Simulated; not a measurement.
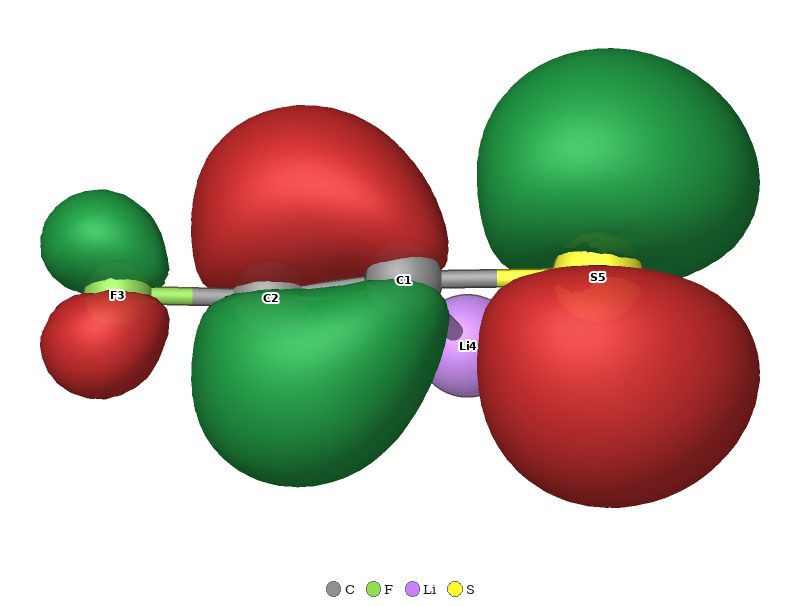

Figure 1: C₂FLiS. One frontier orbital at ±0.08 Å⁻³ᐟ² (green and red are the two phases), seen from one side.

Geometry: r2SCAN-D4/def2-SVP.

Level of theory: isolated molecule in a Gaussian basis; Kohn-Sham density functional theory, functional PBE0.

Input

```
basis:
  gaussian:
    orbitals: def2-TZVPD
crystal:
  periodic: [false, false, false]
  atoms:
    - {symbol: C, position_ang: [0.435701, 0.126013, 0.214547]}
    - {symbol: C, position_ang: [-0.410709, 0.580912, 1.031313]}
    - {symbol: F, position_ang: [-0.677713, 1.197217, 2.156103]}
    - {symbol: Li, position_ang: [-1.287779, -0.373560, -0.738178]}
    - {symbol: S, position_ang: [0.993139, -0.626692, -1.154240]}
hamiltonian:
  xc: {name: PBE0}
output: {forces: true, orbitals: {seedname: orbitals}}
```

Command:

```sh
dft run input.yaml --threads 1 --pin off --max-ram 2610MiB --events-out events.jsonl --progress --plain --runs-dir runs
```

### Which orbital is it: HOMO or LUMO?

The HOMO, at −5.77 eV. It lies mainly on S5 (about 55 %), C2 (about 20 %) and C1 (about 15 %); it changes sign across the molecular plane (π type); π-bonding across C1–C2.

Timing: the run behind this (5 atoms in its input) took 7.5 s of wall time on one thread of Arm Neoverse V1. The host was shared, and the program was a development build.
